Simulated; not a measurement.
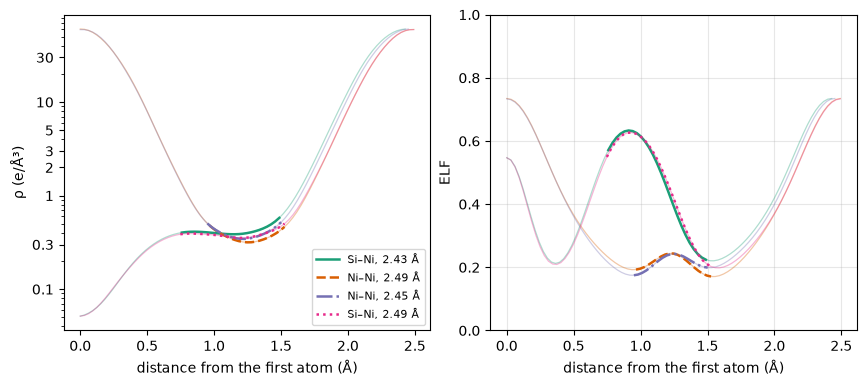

Figure. SiNi20 (slab). Valence pseudo-density and ELF along straight lines between neighbouring atoms. Thin, pale parts lie inside the atomic spheres.

Spin-polarised.

Level of theory: DFT PBE, scalar-relativistic, plane waves, PAW.

The density is the valence pseudo-density of a PAW calculation; it isn't the true density close to the nuclei.

```xyz
21
Lattice="3.7378 2.1580 0.0000 -3.7378 2.1580 0.0000 0.0000 0.0000 25.2075" Properties=species:S:1:pos:R:3 pbc="T T T"
Ni    0.0000    0.0000    6.5000
Ni   -1.2459    2.1580    6.5000
Ni    1.2459    2.1580    6.5000
Ni    0.0000    1.4387    8.5345
Ni    2.4919    1.4387    8.5345
Ni   -2.4919    1.4387    8.5345
Ni    1.2459    0.7193   10.5566
Ni    0.0000    2.8773   10.5574
Ni   -1.2459    0.7193   10.5574
Ni    0.0013    0.0008   12.5881
Ni   -1.2473    2.1588   12.5881
Ni    1.2459    2.1565   12.5881
Ni    0.0119    1.4318   14.6244
Ni    2.4799    1.4318   14.6244
Ni   -2.4918    1.4525   14.6244
Si    1.2459    0.7193   16.6372
Ni    0.0000    2.8773   16.6271
Ni   -1.2459    0.7193   16.6271
Ni    0.0144    0.0083   18.6057
Ni   -1.2603    2.1663   18.6057
Ni    1.2459    2.1414   18.6057
```

> Compare the contacts.

Si–Ni (2.43 Å): the density is about 0.39 e/Å³ at the midpoint; the ELF peaks at about 0.65 in the valence shell of Si, 0.9 Å from its nucleus, and is about 0.45 at the midpoint.
Ni–Ni (2.49 Å): ρ is about 0.32 e/Å³ halfway; the ELF is about 0.25 at the midpoint (no localised pair shows between them).
Ni–Ni (2.45 Å): ρ is about 0.34 e/Å³ halfway; the ELF is about 0.25 at the midpoint; no shared electron pair shows on this line.
Si–Ni (2.49 Å): the density is about 0.36 e/Å³ at the midpoint; the ELF peaks at about 0.65 in the valence shell of Si, 0.9 Å from its nucleus, and is about 0.40 at the midpoint.

Time and hardware: the PBE relaxation behind this (21 atoms in its input) took 4.2 min of wall time on 4 threads of Intel Xeon 6975P-C (Granite Rapids), with a peak memory of 3 GiB. The command was `dft run input.yaml --threads 4 --pin off --max-ram 14336MiB --backend cpu --events-out ev --progress --plain --runs-dir out`. The host was shared, so the time is rough. The program was a development build.
